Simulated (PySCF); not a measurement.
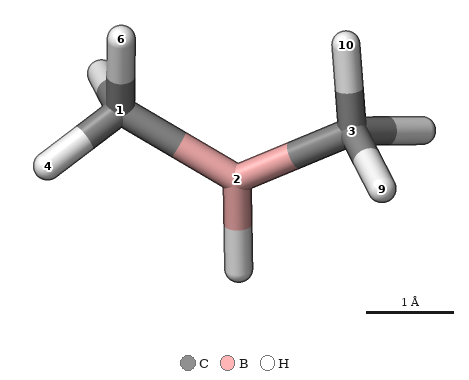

**Figure 1.** The structure as given in the input (stick view, seen at a tilt; atoms are numbered from 1 in the order of the input). Bond lengths as drawn: B–C 1.57 Å, B–H 1.17 Å and C–H 1.09 Å.

# Geometry relaxation, with input and output: C₂H₇B

C₂H₇B, SMILES CBC, computed with PBE0-D3(BJ)/def2-SVPD geometry optimisation, gas phase (PySCF 2.14.0).

## The program's output
```
step   0  E = -105.06078859  max force = 0.020902
step   1  E = -105.06253306  max force = 0.002695
step   2  E = -105.06256766  max force = 0.000701
step   3  E = -105.06257511  max force = 0.001005
step   4  E = -105.06258190  max force = 0.000277
optimisation converged
```

## Trajectory as extended XYZ (Å, eV, eV/Å), 5 frames, from step=0 to step=4
```
10
Properties=species:S:1:pos:R:3:forces:R:3 step=0 energy=-2858.84967
C    -1.3384    0.3278   -0.1474    0.4759  -0.1282   0.3371
B    -0.0850   -0.5037    0.3068    0.1756   1.0748  -0.6474
C     1.3823   -0.0384   -0.0090   -0.5642  -0.1084  -0.0417
H    -2.1043    0.3810    0.6244   -0.3512  -0.0747   0.3028
H    -1.8065   -0.1841   -0.9899   -0.2035  -0.3023  -0.3483
H    -1.1133    1.3400   -0.4744    0.1562   0.3821  -0.1651
H    -0.2478   -1.5118    0.8874   -0.1320  -0.8317   0.4727
H     1.9500   -0.8281   -0.4999    0.2498  -0.3954  -0.1237
H     1.9108    0.1605    0.9238    0.2235   0.0090   0.4472
H     1.4523    0.8568   -0.6218   -0.0300   0.3746  -0.2336
10
Properties=species:S:1:pos:R:3:forces:R:3 step=1 energy=-2858.89714
C    -1.3407    0.3701   -0.1008   -0.0561   0.0911  -0.0238
B    -0.0795   -0.4716    0.2676   -0.0287  -0.1386   0.0967
C     1.3841   -0.0638   -0.0904    0.0872   0.0425  -0.0736
H    -2.1043    0.3909    0.6930    0.0305  -0.0379  -0.0026
H    -1.8297   -0.1502   -0.9489    0.0349  -0.0045   0.0270
H    -1.1294    1.3978   -0.4307   -0.0015  -0.0033  -0.0166
H    -0.2462   -1.5225    0.8614    0.0104   0.0557  -0.0420
H     1.9401   -0.8911   -0.5640   -0.0407  -0.0013   0.0360
H     1.9285    0.1277    0.8542   -0.0416  -0.0133  -0.0086
H     1.4757    0.8337   -0.7191    0.0055   0.0096   0.0076
10
Properties=species:S:1:pos:R:3:forces:R:3 step=2 energy=-2858.89808
C    -1.3382    0.3725   -0.1004   -0.0259   0.0360   0.0173
B    -0.0801   -0.4745    0.2704   -0.0008   0.0044   0.0002
C     1.3822   -0.0620   -0.0926    0.0310   0.0011  -0.0357
H    -2.1009    0.3885    0.6934   -0.0016  -0.0119  -0.0001
H    -1.8229   -0.1511   -0.9477    0.0071  -0.0134  -0.0014
H    -1.1272    1.3997   -0.4322    0.0027  -0.0132  -0.0001
H    -0.2463   -1.5241    0.8609    0.0034   0.0151  -0.0136
H     1.9351   -0.8921   -0.5623   -0.0024  -0.0081   0.0123
H     1.9225    0.1283    0.8536   -0.0075  -0.0024   0.0115
H     1.4745    0.8361   -0.7207   -0.0061  -0.0076   0.0097
10
Properties=species:S:1:pos:R:3:forces:R:3 step=3 energy=-2858.89829
C    -1.3438    0.3757   -0.0993    0.0507   0.0141   0.0164
B    -0.0787   -0.4651    0.2656    0.0058   0.0244  -0.0202
C     1.3881   -0.0623   -0.0948   -0.0517   0.0142  -0.0165
H    -2.1031    0.3795    0.6974   -0.0081   0.0063   0.0020
H    -1.8231   -0.1548   -0.9447   -0.0071  -0.0135  -0.0175
H    -1.1431    1.4042   -0.4322   -0.0056  -0.0020   0.0038
H    -0.2443   -1.5138    0.8531   -0.0059  -0.0369   0.0194
H     1.9347   -0.9005   -0.5559    0.0115  -0.0069  -0.0061
H     1.9207    0.1242    0.8561    0.0076   0.0069   0.0179
H     1.4913    0.8341   -0.7230    0.0028  -0.0065   0.0006
10
Properties=species:S:1:pos:R:3:forces:R:3 step=4 energy=-2858.89847
C    -1.3412    0.3754   -0.0990    0.0078   0.0046   0.0143
B    -0.0792   -0.4683    0.2670    0.0012   0.0084  -0.0064
C     1.3855   -0.0621   -0.0949   -0.0084  -0.0059  -0.0087
H    -2.1025    0.3822    0.6961   -0.0036   0.0015  -0.0030
H    -1.8210   -0.1538   -0.9458    0.0003  -0.0041  -0.0041
H    -1.1374    1.4034   -0.4312   -0.0013   0.0001   0.0002
H    -0.2451   -1.5181    0.8552   -0.0015  -0.0080   0.0021
H     1.9352   -0.8984   -0.5568    0.0052   0.0008   0.0024
H     1.9191    0.1270    0.8555   -0.0004   0.0034   0.0044
H     1.4851    0.8340   -0.7237    0.0007  -0.0009  -0.0010
```

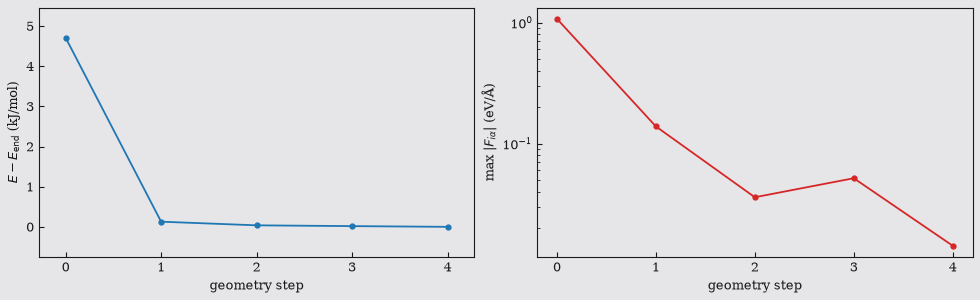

**Figure 2.** Progress of the relaxation, step by step (steps are counted from 0).

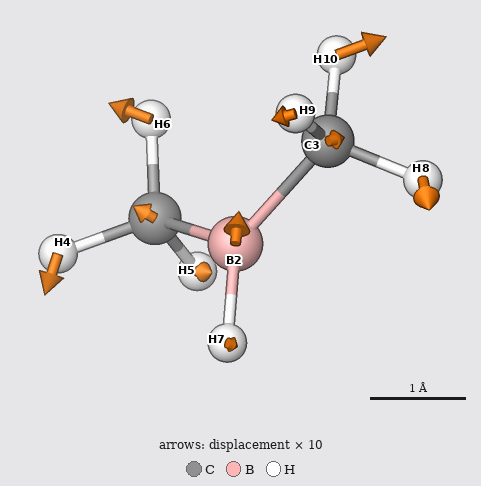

**Figure 3.** The starting structure with the displacements as orange arrows, magnified 10 times (ball-and-stick view, seen at a tilt). The two geometries are laid on each other by the best rigid fit. The largest move after the best rigid fit is that of H10, 0.057 Å. Largest moves by element: H 0.057 Å, B 0.040 Å, C 0.028 Å. Among the contacts that change: B2–H7 1.175 → 1.215 Å, C1–H5 1.091 → 1.108 Å, C1–H4 1.089 → 1.101 Å, B2–C3 1.571 → 1.562 Å. Among the angles that change: B2–C1–H5 108.5° → 105.7°, C1–B2–C3 122.0° → 124.3°, B2–C3–H9 109.6° → 107.3°. Over 4 geometry steps the energy falls by 4.71 kJ/mol. The largest force component goes from 1.1 to 0.014 eV/Å. (Atoms are counted from 1 in the order of the input.)

This output came from the following input.

## The input
```
{"job": {"xc": "PBE0", "basis": "def2-SVPD", "d3": "d3bj", "grid": 2, "kind": "geom"}, "charge": 0, "multiplicity": 1}
C     -1.338412     0.327779    -0.147376
B     -0.085040    -0.503725     0.306757
C      1.382267    -0.038449    -0.008977
H     -2.104335     0.381021     0.624437
H     -1.806467    -0.184089    -0.989933
H     -1.113334     1.340046    -0.474453
H     -0.247815    -1.511807     0.887385
H      1.950005    -0.828088    -0.499860
H      1.910801     0.160532     0.923832
H      1.452329     0.856780    -0.621812
```

The first line tells a small driver script what to run in PySCF; the rest is the geometry in Å.

Launched with:
```bash
OMP_NUM_THREADS=1 python <driver script> task.json out
```

## Results in brief

- outcome: converged
- total energy: −105.062582 hartree
- dipole moment: 0.40 D
- point group: C1
- hardware: 1 CPU thread, shared host
- wall time: 32 s
- peak memory: 0.54 GiB

Hardware used: one thread of Arm Neoverse N1. The machine was shared with other jobs.
